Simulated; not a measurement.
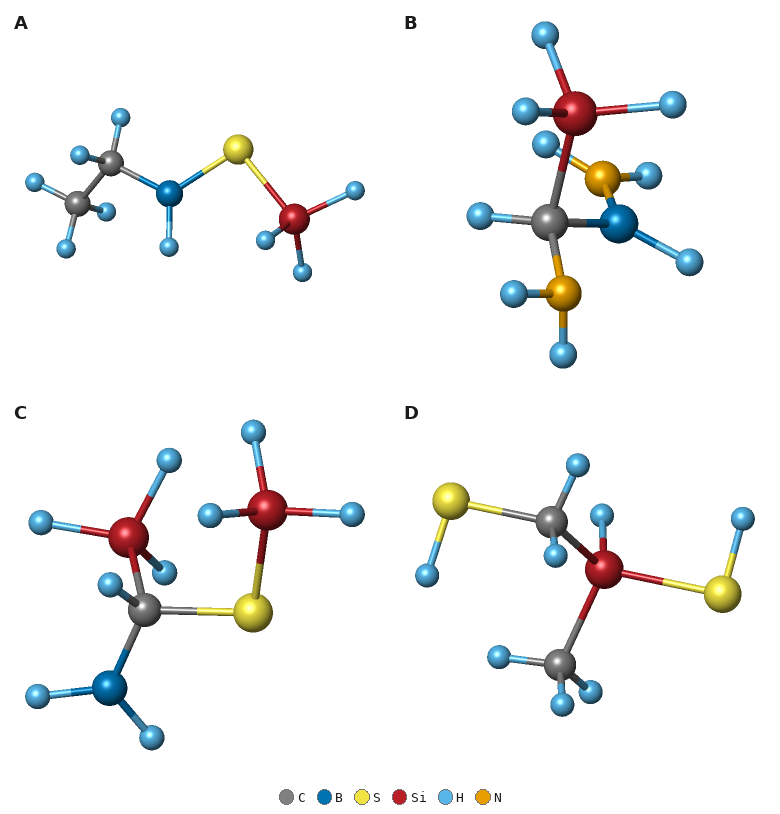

Figure made from data computed with an electronic-structure code.

```xyz
14
charge 0, multiplicity 1
C    -1.0002    1.2001    1.9335
C     0.3236    0.9572    1.2089
B     0.2261   -0.0601    0.0301
S     1.0976    0.2357   -1.5077
Si    0.5762   -1.5688   -2.5504
H    -0.8684    1.8487    2.8026
H    -1.4393    0.2612    2.2792
H    -1.7297    1.6783    1.2752
H     0.7800    1.9035    0.9025
H     1.0359    0.5023    1.9163
H    -0.4173   -1.0673    0.1453
H     1.0906   -2.7534   -1.8210
H     1.2079   -1.4951   -3.8912
H    -0.8962   -1.6717   -2.6946
```

Which picture belongs to the input above?

A. The file holds C2H9BSSi, `CCBS[SiH3]`.

Time and hardware: 4 timed runs behind this (inputs of 13 to 14 atoms) took 11 to 84 s of wall time each, on 4 threads of Arm Neoverse V1. The hosts were shared, so the times are rough. The program was a development build.
